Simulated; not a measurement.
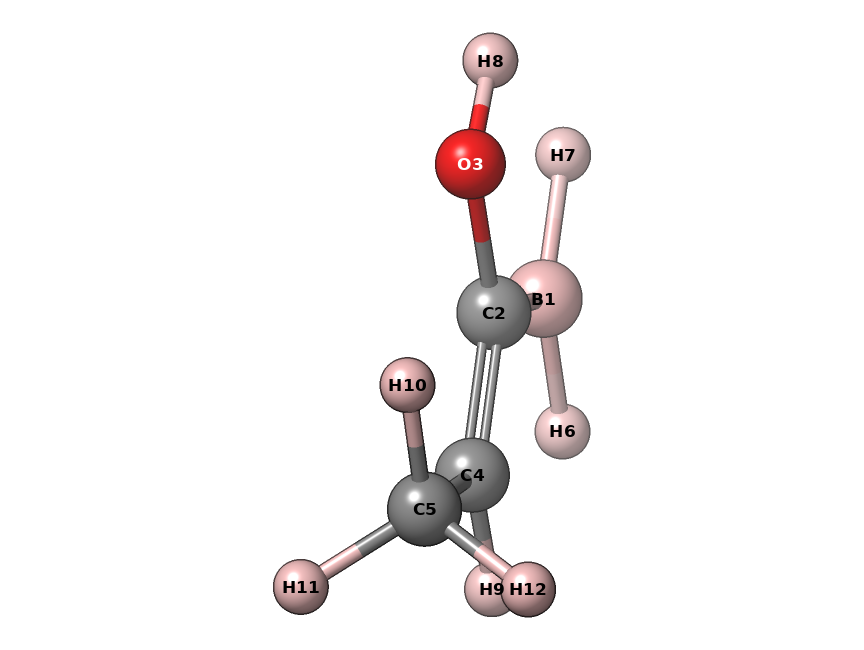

B1 lies behind C2. The molecule seen a little off the C2–B1 bond, C2 in front. Depth is shown by fading: the farther an atom, the more it takes the colour of the background. The geometry was computed by an optimisation with PBE0-D4/def2-TZVP. No frequency run is at hand to confirm it as a minimum.

Question: What is the torsion angle O3–C2–B1–H6? The sign is positive where the front bond must turn clockwise to cover the back bond.

Answer: 180°, antiperiplanar (anti).

Run time: the PBE0-D4/def2-TZVP relaxation behind this (12 atoms in its input) took 96 s (wall time) on 4 threads of Arm Neoverse V1. The host was shared with other jobs. The program was a development build.
